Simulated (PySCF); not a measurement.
Run report: C2H3S (charge −1), molecular dynamics

System: C2H3S, charge −1, SMILES C=C[S-].
Method: PW91/cc-pVDZ, RKS, dispersion D4 (PySCF 2.14.0).

The geometry comes from this level: GFN2-xTB.

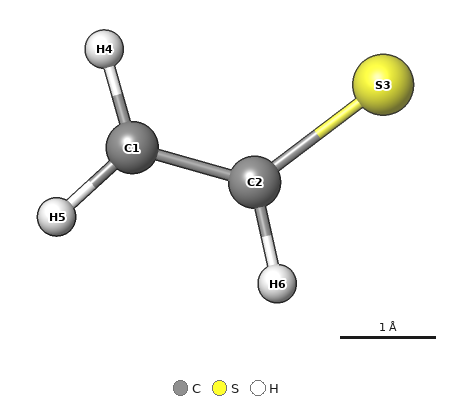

The input geometry (ball-and-stick view, seen on its broad side; atoms are numbered from 1 in the order of the input).

Input file (calc.py):
```python
# C=C[S-]
import numpy
import pyscf.grad
from pyscf import gto, dft
from pyscf import df
from ase import units
from ase.md.velocitydistribution import MaxwellBoltzmannDistribution, Stationary, ZeroRotation
from ase.md.nvtberendsen import NVTBerendsen
from pyscf.pbc.tools.pyscf_ase import PySCF, ase_atoms_to_pyscf
from ase.io import read

atoms = read('mol.xyz')

mol = gto.M(
    atom=ase_atoms_to_pyscf(atoms),
    verbose=0,
    max_memory=1860,
    charge=-1,
    basis='cc-pvdz',
)

mf = dft.RKS(mol)
mf.xc = 'pw91'
mf = mf.density_fit(auxbasis=df.aug_etb(mol, beta=2.0))
mf.disp = 'd4'
atoms.calc = PySCF(method=mf)

e_ev = atoms.get_potential_energy()
print('energy %.6f eV' % e_ev)
rng = numpy.random.RandomState(825)
MaxwellBoltzmannDistribution(atoms, temperature_K=800, rng=rng)
Stationary(atoms)
ZeroRotation(atoms)
dyn = NVTBerendsen(atoms, 0.5 * units.fs, temperature_K=800, taut=20 * units.fs, trajectory='md.traj', logfile='-')
dyn.run(25)
print(atoms.get_positions().round(5))
```

File mol.xyz:
```
6

C     -0.460730     0.221690    -0.536290
C      0.382310    -0.064990     0.464320
S      0.942830    -1.607330     0.925770
H     -0.871980    -0.551520    -1.166630
H     -0.761760     1.239390    -0.754870
H      0.769320     0.762760     1.067700
```

Run as:
```bash
OMP_NUM_THREADS=1 python calc.py
```

Output:
```
energy -12957.177018 eV
Time[ps]      Etot[eV]     Epot[eV]     Ekin[eV]    T[K]
0.0000      -12956.1306  -12957.1770       1.0464  1349.2
0.0005      -12956.1404  -12957.1210       0.9805  1264.3
0.0010      -12956.1478  -12957.0280       0.8802  1134.9
0.0015      -12956.1527  -12956.9230       0.7703   993.3
0.0020      -12956.1555  -12956.8311       0.6756   871.2
0.0025      -12956.1570  -12956.7664       0.6095   785.8
0.0030      -12956.1576  -12956.7273       0.5698   734.6
0.0035      -12956.1572  -12956.7013       0.5441   701.5
0.0040      -12956.1557  -12956.6746       0.5189   669.1
0.0045      -12956.1531  -12956.6395       0.4863   627.1
0.0050      -12956.1495  -12956.5948       0.4453   574.1
0.0055      -12956.1448  -12956.5436       0.3988   514.2
0.0060      -12956.1391  -12956.4897       0.3506   452.1
0.0065      -12956.1322  -12956.4358       0.3036   391.5
0.0070      -12956.1240  -12956.3841       0.2601   335.4
0.0075      -12956.1144  -12956.3390       0.2246   289.6
0.0080      -12956.1037  -12956.3090       0.2052   264.6
0.0085      -12956.0926  -12956.3064       0.2138   275.6
0.0090      -12956.0825  -12956.3421       0.2596   334.8
0.0095      -12956.0743  -12956.4163       0.3419   440.9
0.0100      -12956.0689  -12956.5147       0.4458   574.8
0.0105      -12956.0659  -12956.6137       0.5478   706.4
0.0110      -12956.0647  -12956.6920       0.6273   808.8
0.0115      -12956.0646  -12956.7391       0.6744   869.6
0.0120      -12956.0652  -12956.7577       0.6926   893.0
0.0125      -12956.0660  -12956.7600       0.6940   894.8
[[-0.49934  0.26845 -0.56119]
 [ 0.37673 -0.14936  0.44579]
 [ 0.96175 -1.59832  0.93959]
 [-1.06189 -0.43407 -1.09256]
 [-0.46247  1.39191 -0.81961]
 [ 0.58472  0.65431  1.1363 ]]
```

Trajectory as extended XYZ (Å, eV, eV/Å), 26 frames, from step=0 to step=25:
```
6
Properties=species:S:1:pos:R:3:forces:R:3 step=0 time_fs=0.0 energy=-12957.17702
C    -0.4607    0.2217   -0.5363   -0.6475   0.6836  -0.7046
C     0.3823   -0.0650    0.4643    0.5107  -0.3873   0.5725
S     0.9428   -1.6073    0.9258    0.4927  -1.0606   0.4475
H    -0.8720   -0.5515   -1.1666   -0.2683  -0.6458  -0.4249
H    -0.7618    1.2394   -0.7549   -0.1874   0.7592  -0.1190
H     0.7693    0.7628    1.0677    0.0997   0.6515   0.2277
6
Properties=species:S:1:pos:R:3:forces:R:3 step=1 time_fs=0.5 energy=-12957.12097
C    -0.4589    0.2200   -0.5337   -0.7857   1.7007  -0.7636
C     0.3835   -0.0731    0.4620    0.1992  -0.6659   0.2613
S     0.9424   -1.6034    0.9255    0.5810  -1.4525   0.5001
H    -0.8849   -0.5363   -1.1531   -0.4293  -1.0101  -0.7330
H    -0.7546    1.2587   -0.7719    0.0270   0.0833   0.1063
H     0.7532    0.7213    1.0779    0.4080   1.3451   0.6283
6
Properties=species:S:1:pos:R:3:forces:R:3 step=2 time_fs=1.0 energy=-12957.02803
C    -0.4573    0.2187   -0.5313   -0.8974   2.5365  -0.8619
C     0.3847   -0.0814    0.4597   -0.0963  -0.8696  -0.0662
S     0.9420   -1.5997    0.9252    0.6753  -1.8575   0.5550
H    -0.8987   -0.5237   -1.1414   -0.5585  -1.2793  -0.9701
H    -0.7475    1.2782   -0.7886    0.1980  -0.5049   0.3200
H     0.7381    0.6832    1.0895    0.6791   1.9751   1.0228
6
Properties=species:S:1:pos:R:3:forces:R:3 step=3 time_fs=1.5 energy=-12956.92300
C    -0.4559    0.2180   -0.5291   -1.0136   3.1264  -1.0235
C     0.3858   -0.0897    0.4575   -0.3276  -0.9052  -0.3200
S     0.9417   -1.5961    0.9250    0.7753  -2.2718   0.6122
H    -0.9138   -0.5141   -1.1321   -0.6220  -1.4132  -1.0997
H    -0.7399    1.2963   -0.8044    0.3224  -0.9785   0.5098
H     0.7247    0.6500    1.1036    0.8661   2.4423   1.3208
6
Properties=species:S:1:pos:R:3:forces:R:3 step=4 time_fs=2.0 energy=-12956.83112
C    -0.4547    0.2178   -0.5271   -1.1631   3.4506  -1.2597
C     0.3869   -0.0983    0.4552   -0.4590  -0.6997  -0.4098
S     0.9415   -1.5927    0.9248    0.8802  -2.6905   0.6718
H    -0.9304   -0.5079   -1.1254   -0.5954  -1.3938  -1.1035
H    -0.7315    1.3121   -0.8190    0.4039  -1.3345   0.6699
H     0.7134    0.6226    1.1207    0.9341   2.6678   1.4312
6
Properties=species:S:1:pos:R:3:forces:R:3 step=5 time_fs=2.5 energy=-12956.76644
C    -0.4537    0.2183   -0.5253   -1.3571   3.5277  -1.5597
C     0.3879   -0.1069    0.4528   -0.4846  -0.2354  -0.2863
S     0.9413   -1.5894    0.9247    0.9889  -3.1075   0.7338
H    -0.9484   -0.5050   -1.1213   -0.4725  -1.2320  -0.9882
H    -0.7222    1.3247   -0.8320    0.4489  -1.5811   0.7981
H     0.7043    0.6017    1.1413    0.8771   2.6281   1.3020
6
Properties=species:S:1:pos:R:3:forces:R:3 step=6 time_fs=3.0 energy=-12956.72731
C    -0.4530    0.2196   -0.5239   -1.5843   3.4015  -1.8899
C     0.3889   -0.1157    0.4503   -0.4315   0.4390   0.0337
S     0.9412   -1.5865    0.9246    1.0996  -3.5152   0.7981
H    -0.9676   -0.5051   -1.1196   -0.2675  -0.9629  -0.7824
H    -0.7118    1.3335   -0.8431    0.4635  -1.7286   0.8940
H     0.6973    0.5871    1.1650    0.7210   2.3661   0.9462
6
Properties=species:S:1:pos:R:3:forces:R:3 step=7 time_fs=3.5 energy=-12956.70126
C    -0.4526    0.2215   -0.5228   -1.8159   3.1236  -2.2044
C     0.3897   -0.1243    0.4479   -0.3475   1.2321   0.4747
S     0.9411   -1.5837    0.9246    1.2101  -3.9050   0.8639
H    -0.9873   -0.5075   -1.1198   -0.0091  -0.6343  -0.5260
H    -0.7003    1.3381   -0.8520    0.4523  -1.7846   0.9569
H     0.6921    0.5782    1.1910    0.5110   1.9679   0.4346
6
Properties=species:S:1:pos:R:3:forces:R:3 step=8 time_fs=4.0 energy=-12956.67461
C    -0.4526    0.2241   -0.5222   -2.0166   2.7384  -2.4579
C     0.3904   -0.1327    0.4455   -0.2790   2.0463   0.9404
S     0.9412   -1.5813    0.9247    1.3174  -4.2678   0.9299
H    -1.0072   -0.5115   -1.1213    0.2687  -0.2922  -0.2589
H    -0.6877    1.3385   -0.8587    0.4179  -1.7508   0.9852
H     0.6880    0.5739    1.2181    0.2924   1.5258  -0.1387
6
Properties=species:S:1:pos:R:3:forces:R:3 step=9 time_fs=4.5 energy=-12956.63946
C    -0.4529    0.2272   -0.5221   -2.1551   2.2721  -2.6146
C     0.3912   -0.1407    0.4433   -0.2592   2.8105   1.3467
S     0.9414   -1.5792    0.9248    1.4191  -4.5966   0.9948
H    -1.0264   -0.5161   -1.1233    0.5368   0.0284  -0.0117
H    -0.6740    1.3347   -0.8630    0.3618  -1.6231   0.9761
H     0.6847    0.5733    1.2449    0.0974   1.1082  -0.6912
6
Properties=species:S:1:pos:R:3:forces:R:3 step=10 time_fs=5.0 energy=-12956.59476
C    -0.4537    0.2308   -0.5225   -2.2105   1.7328  -2.6528
C     0.3918   -0.1482    0.4414   -0.3017   3.4854   1.6447
S     0.9416   -1.5774    0.9250    1.5124  -4.8855   1.0568
H    -1.0445   -0.5207   -1.1254    0.7738   0.3062   0.1966
H    -0.6594    1.3270   -0.8650    0.2846  -1.3916   0.9254
H     0.6815    0.5753    1.2701   -0.0579   0.7519  -1.1705
6
Properties=species:S:1:pos:R:3:forces:R:3 step=11 time_fs=5.5 energy=-12956.54358
C    -0.4550    0.2347   -0.5234   -2.1743   1.1145  -2.5635
C     0.3924   -0.1550    0.4398   -0.4046   4.0582   1.8189
S     0.9420   -1.5760    0.9253    1.5948  -5.1299   1.1140
H    -1.0607   -0.5246   -1.1271    0.9677   0.5313   0.3568
H    -0.6441    1.3160   -0.8648    0.1870  -1.0425   0.8283
H     0.6783    0.5791    1.2927   -0.1699   0.4675  -1.5543
6
Properties=species:S:1:pos:R:3:forces:R:3 step=12 time_fs=6.0 energy=-12956.48969
C    -0.4567    0.2390   -0.5249   -2.0488   0.4070  -2.3483
C     0.3929   -0.1611    0.4386   -0.5567   4.5313   1.8774
S     0.9425   -1.5749    0.9256    1.6638  -5.3263   1.1645
H    -1.0748   -0.5272   -1.1279    1.1130   0.7011   0.4666
H    -0.6283    1.3023   -0.8626    0.0716  -0.5639   0.6812
H     0.6746    0.5841    1.3117   -0.2421   0.2499  -1.8411
6
Properties=species:S:1:pos:R:3:forces:R:3 step=13 time_fs=6.5 energy=-12956.43578
C    -0.4588    0.2433   -0.5268   -1.8458  -0.3923  -2.0184
C     0.3933   -0.1662    0.4377   -0.7422   4.9126   1.8412
S     0.9431   -1.5743    0.9261    1.7171  -5.4722   1.2063
H    -1.0863   -0.5281   -1.1275    1.2083   0.8168   0.5271
H    -0.6121    1.2872   -0.8588   -0.0562   0.0464   0.4845
H     0.6702    0.5898    1.3264   -0.2805   0.0875  -2.0406
6
Properties=species:S:1:pos:R:3:forces:R:3 step=14 time_fs=7.0 energy=-12956.38414
C    -0.4614    0.2476   -0.5292   -1.5835  -1.2616  -1.5947
C     0.3936   -0.1705    0.4372   -0.9442   5.2096   1.7352
S     0.9439   -1.5740    0.9267    1.7527  -5.5650   1.2376
H    -1.0950   -0.5272   -1.1260    1.2535   0.8801   0.5402
H    -0.5958    1.2719   -0.8537   -0.1866   0.7675   0.2472
H     0.6652    0.5957    1.3364   -0.2911  -0.0317  -2.1653
6
Properties=species:S:1:pos:R:3:forces:R:3 step=15 time_fs=7.5 energy=-12956.33902
C    -0.4643    0.2517   -0.5319   -1.2844  -2.1394  -1.1099
C     0.3937   -0.1738    0.4370   -1.1471   5.4266   1.5823
S     0.9448   -1.5742    0.9273    1.7687  -5.6025   1.2568
H    -1.1009   -0.5240   -1.1230    1.2481   0.8909   0.5068
H    -0.5797    1.2583   -0.8479   -0.3056   1.5408  -0.0092
H     0.6593    0.6017    1.3414   -0.2788  -0.1178  -2.2266
6
Properties=species:S:1:pos:R:3:forces:R:3 step=16 time_fs=8.0 energy=-12956.30896
C    -0.4675    0.2555   -0.5350   -0.9697  -2.9144  -0.6079
C     0.3935   -0.1760    0.4372   -1.3382   5.5636   1.4005
S     0.9459   -1.5748    0.9281    1.7635  -5.5823   1.2624
H    -1.1039   -0.5187   -1.1188    1.1901   0.8467   0.4261
H    -0.5640    1.2481   -0.8421   -0.3979   2.2618  -0.2486
H     0.6527    0.6075    1.3410   -0.2470  -0.1767  -2.2324
6
Properties=species:S:1:pos:R:3:forces:R:3 step=17 time_fs=8.5 energy=-12956.30640
C    -0.4710    0.2588   -0.5382   -0.6535  -3.4375  -0.1378
C     0.3931   -0.1772    0.4376   -1.5073   5.6156   1.2010
S     0.9471   -1.5759    0.9290    1.7358  -5.5021   1.2533
H    -1.1041   -0.5111   -1.1135    1.0753   0.7419   0.2955
H    -0.5488    1.2431   -0.8367   -0.4523   2.7908  -0.4266
H     0.6452    0.6130    1.3353   -0.1973  -0.2101  -2.1854
6
Properties=species:S:1:pos:R:3:forces:R:3 step=18 time_fs=9.0 energy=-12956.34207
C    -0.4747    0.2614   -0.5415   -0.3360  -3.5642   0.2606
C     0.3924   -0.1773    0.4383   -1.6485   5.5756   0.9875
S     0.9485   -1.5774    0.9300    1.6853  -5.3609   1.2290
H    -1.1016   -0.5016   -1.1073    0.8995   0.5704   0.1116
H    -0.5345    1.2448   -0.8322   -0.4693   2.9930  -0.5047
H     0.6372    0.6181    1.3241   -0.1302  -0.2151  -2.0841
6
Properties=species:S:1:pos:R:3:forces:R:3 step=19 time_fs=9.5 energy=-12956.41629
C    -0.4785    0.2634   -0.5448   -0.0044  -3.2224   0.5735
C     0.3913   -0.1762    0.4392   -1.7597   5.4333   0.7570
S     0.9501   -1.5793    0.9311    1.6121  -5.1592   1.1895
H    -1.0970   -0.4905   -1.1007    0.6609   0.3291  -0.1264
H    -0.5209    1.2537   -0.8288   -0.4626   2.8022  -0.4704
H     0.6286    0.6228    1.3078   -0.0456  -0.1842  -1.9233
6
Properties=species:S:1:pos:R:3:forces:R:3 step=20 time_fs=10.0 energy=-12956.51467
C    -0.4824    0.2648   -0.5481    0.3569  -2.4564   0.8188
C     0.3898   -0.1740    0.4403   -1.8435   5.1791   0.5000
S     0.9518   -1.5816    0.9323    1.5177  -4.8998   1.1359
H    -1.0907   -0.4786   -1.0944    0.3648   0.0230  -0.4139
H    -0.5084    1.2694   -0.8266   -0.4530   2.2595  -0.3452
H     0.6199    0.6271    1.2866    0.0576  -0.1063  -1.6957
6
Properties=species:S:1:pos:R:3:forces:R:3 step=21 time_fs=10.5 energy=-12956.61369
C    -0.4863    0.2656   -0.5512    0.7501  -1.4103   1.0290
C     0.3880   -0.1708    0.4414   -1.9053   4.8029   0.2043
S     0.9536   -1.5843    0.9336    1.4041  -4.5872   1.0696
H    -1.0836   -0.4665   -1.0890    0.0278  -0.3297  -0.7366
H    -0.4969    1.2907   -0.8251   -0.4568   1.4911  -0.1725
H     0.6113    0.6312    1.2612    0.1805   0.0322  -1.3940
6
Properties=species:S:1:pos:R:3:forces:R:3 step=22 time_fs=11.0 energy=-12956.69196
C    -0.4899    0.2662   -0.5541    1.1526  -0.2698   1.2251
C     0.3858   -0.1666    0.4426   -1.9514   4.2976  -0.1397
S     0.9555   -1.5874    0.9350    1.2738  -4.2272   0.9928
H    -1.0763   -0.4552   -1.0854   -0.3186  -0.6928  -1.0673
H    -0.4865    1.3155   -0.8241   -0.4801   0.6474   0.0035
H     0.6031    0.6354    1.2325    0.3240   0.2441  -1.0147
6
Properties=species:S:1:pos:R:3:forces:R:3 step=23 time_fs=11.5 energy=-12956.73909
C    -0.4934    0.2667   -0.5568    1.5177   0.7920   1.4003
C     0.3831   -0.1615    0.4438   -1.9860   3.6632  -0.5315
S     0.9575   -1.5907    0.9365    1.1298  -3.8270   0.9076
H    -1.0698   -0.4455   -1.0844   -0.6290  -1.0135  -1.3652
H    -0.4772    1.3419   -0.8230   -0.5193  -0.1505   0.1524
H     0.5956    0.6401    1.2014    0.4869   0.5352  -0.5640
6
Properties=species:S:1:pos:R:3:forces:R:3 step=24 time_fs=12.0 energy=-12956.75775
C    -0.4965    0.2674   -0.5591    1.7873   1.6443   1.5219
C     0.3801   -0.1557    0.4449   -2.0089   2.9163  -0.9533
S     0.9596   -1.5944    0.9380    0.9753  -3.3953   0.8164
H    -1.0648   -0.4383   -1.0866   -0.8514  -1.2311  -1.5819
H    -0.4691    1.3679   -0.8216   -0.5666  -0.8312   0.2607
H     0.5894    0.6462    1.1689    0.6646   0.8966  -0.0645
6
Properties=species:S:1:pos:R:3:forces:R:3 step=25 time_fs=12.5 energy=-12956.75997
C    -0.4993    0.2685   -0.5612    1.9113   2.2113   1.5489
C     0.3767   -0.1494    0.4458   -2.0134   2.0988  -1.3645
S     0.9617   -1.5983    0.9396    0.8138  -2.9421   0.7217
H    -1.0619   -0.4341   -1.0926   -0.9435  -1.2952  -1.6744
H    -0.4625    1.3919   -0.8196   -0.6143  -1.3671   0.3273
H     0.5847    0.6543    1.1363    0.8464   1.2941   0.4401
```

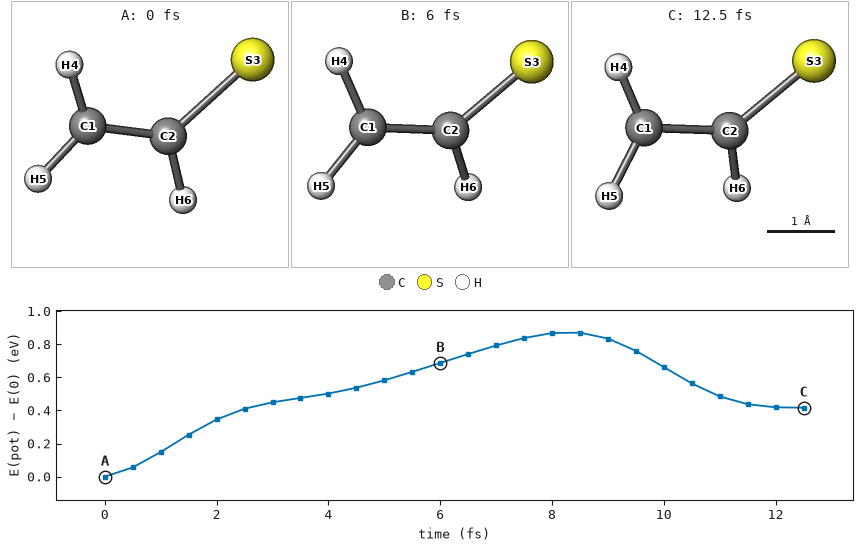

Frames of the molecular dynamics (ball-and-stick, seen at a tilt) above the curves, on which the letters mark them. The trajectory kept here has 26 frames over 12.5 fs. The potential energy ends 0.417 eV above its first value. After an unweighted best fit of the last frame on the first, the root-mean-square displacement is 0.17 Å.

Summary:

| quantity | value |
| --- | --- |
| outcome | finished |
| trajectory | 26 frames kept, 12.5 fs |
| basis functions (step not recorded) | 61 |
| hardware | 1 thread of Arm Neoverse V1, 24 GiB of memory available, shared host |
| wall time | 2 min |
| peak memory | 0.6 GiB |

So short a trajectory is not equilibrated.
